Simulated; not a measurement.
```tsv
atom	x (Å)	y (Å)	z (Å)
Ga	-1.1152	0.4169	1.4884
N	0.5616	0.2006	0.1232
C	0.3574	-0.5576	-1.1134
O	-1.3063	2.0635	1.2773
H	0.5658	1.2059	-0.0489
H	-1.3751	-1.0145	2.0065
H	1.4450	-0.0449	0.5571
H	1.1705	-0.4206	-1.8306
H	0.2688	-1.6191	-0.8803
H	-0.5726	-0.2302	-1.5793
```

The product side of a reaction path; geometry: PBE0-D4/def2-TZVP.

The calculation used RKS PBE0-D4/def2-TZVPP.

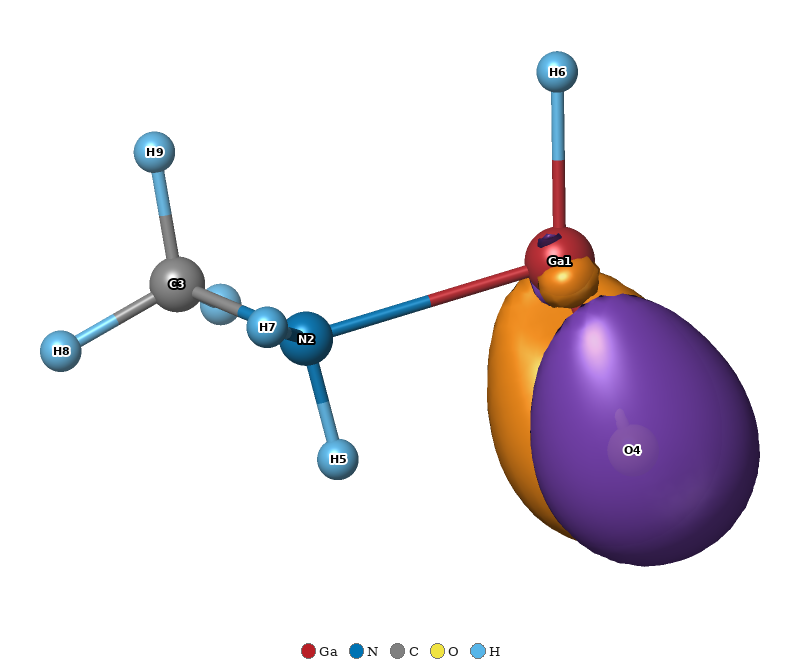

CH6GaNO. The HOMO−1 at ±0.15 Å⁻³ᐟ² (orange and purple are the two phases), seen across its widest extent.

Where does this orbital lie, and at what energy?

Answer. By Hirshfeld shares it lies mainly on O4 (about 75 %) and Ga1 (about 20 %). Its energy is −6.47 eV.

Timing: the PBE0-D4/def2-TZVPP run behind this (10 atoms in its input) needed 8 s on 4 threads of Intel Xeon at 2.5 GHz. The host was shared, so the time is rough. The program was a development build.
